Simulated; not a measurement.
# Hf2C: one candidate structure

Aim: relax Hf2C from this start, AlB2 type (P6/mmm, No. 191), and see where it ends.

Computed with an electronic-structure code (DFT PBE, scalar-relativistic, plane waves, PAW, unless a step's input says otherwise).

### 1 The starting structure

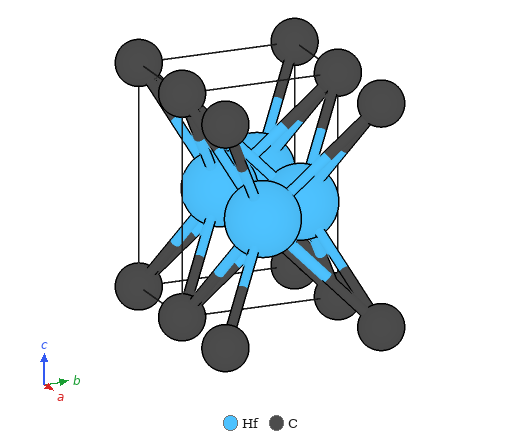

The starting structure, seen slightly off an axis (hafnium blue, carbon dark grey). 2×1×1 cells are drawn. Atoms on the faces are drawn again on the opposite ones.

Coordinates:

```xyz
3
Lattice="3.6044 0.0000 0.0000 -1.8022 3.1215 0.0000 0.0000 0.0000 3.8918" Properties=species:S:1:pos:R:3 pbc="T T T"
Hf    0.0000    2.0810    1.9459
Hf    1.8022    1.0405    1.9459
C     0.0000    0.0000    0.0000
```

This is candidate A: AlB2 type (P6/mmm, No. 191).

### 2 Quick check of gap, pressure and forces (candidate A)

Input file input.yaml:

```yaml
crystal:
  lattice:
    - [3.6043980271, 0.0, 0.0]
    - [-1.8021990136, 3.1215002569, 0.0]
    - [0.0, 0.0, 3.8917918898]
  atoms:
    - { symbol: Hf, position: [0.3333333333, 0.6666666667, 0.5] }
    - { symbol: Hf, position: [0.6666666667, 0.3333333333, 0.5] }
    - { symbol: C, position: [0.0, 0.0, 0.0] }
basis:
  ecutwfc: 420
kpoints:
  mp_grid: { grid: [6, 6, 6] }
hamiltonian:
  xc: pbe
scf:
  occupations: { method: gaussian, width: 0.1 }
  lower_state_search: "off"
output:
  forces: true
  stress: true
  eigenvalues: true
```

On the command line:

```
dft run input.yaml --threads 1 --pin off --max-ram 2560MiB --backend cpu --events-out ev --progress --plain --runs-dir out
```

The log of the run, shortened:

```text
Warning: RAYON_NUM_THREADS=1 ignored (pool sized by the plan → 1); use --threads N
[...]
Pseudopotentials: kind: paw
Pseudopotential: Hf, paw, valence charge 26, recommended cutoff 420 eV (normal), Hf.paw
Pseudopotential: C, paw, valence charge 4, recommended cutoff 420 eV (normal), C.paw
Functional definition: PBE
[...]
Crystal: 3 atoms, lattice volume = 43.787 Å³
Basis set: ecut = 420 eV, 853 PW (Γ), exchange–correlation on 50×50×54 points (8 copies of the dense FFT grid, shifted against one another)
Bands: 34, of which v1, the nominal top of the filled ones, is band 28 counted from 1 (27 counted from 0)
Symmetry: 24 space group operations
Space group: P6/mmm (ITA 191), of the structure as read, at distance tolerance 3.5e-5 Å
[...]
SCF iter   8: F=-31678.900162 eV  HF=-31678.900162 eV  |F-HF|=2.00e-8  |Δ(HF+E_count)|=   9.99e-8  Δρ=6.60e-6  dr2=1.51e-8  ethr=1.79e-10  ⟨swp⟩=13.0  Hψ=6228  notcnv=0
[...]
SCF converged after 8 iterations
Free energy (F): -31678.900162 eV
[...]
E sigma→0 (E₀):  -31678.894466 eV
Entropy (-TS):   -0.011392 eV (-3.797 meV/atom)
Fermi energy:    21.483222 eV
[...]
--- Forces (eV/Å), atoms counted from 1 ---
  atom   1  Hf     0.00000000     0.00000000    -0.00000000
  atom   2  Hf    -0.00000000    -0.00000000     0.00000000
  atom   3  C      0.00000000     0.00000000     0.00000000
[...]
--- Stress (GPa, compression-positive) ---
      118.921515      -0.000000      -0.000000
       -0.000000     118.921515      -0.000000
       -0.000000      -0.000000     -41.810717
  P = ⅓ Tr σ = 65.3441 GPa (653.441 kbar)
--- Band table (eV; the first three rows and the last of 28) ---
[...]
```

Wall time 4.2 s (1 thread of Intel Xeon Platinum 8259CL at 2.50GHz (Skylake/Cascade Lake), shared host); peak memory 0.39 GiB.

The probe gives pressure 65.3 GPa, largest force 0.00 eV/Å, gap on this mesh none (metal). With stress or forces this large, a rough relaxation on a coarse mesh goes ahead of the careful one.

(Continued in part 2 of 4.)
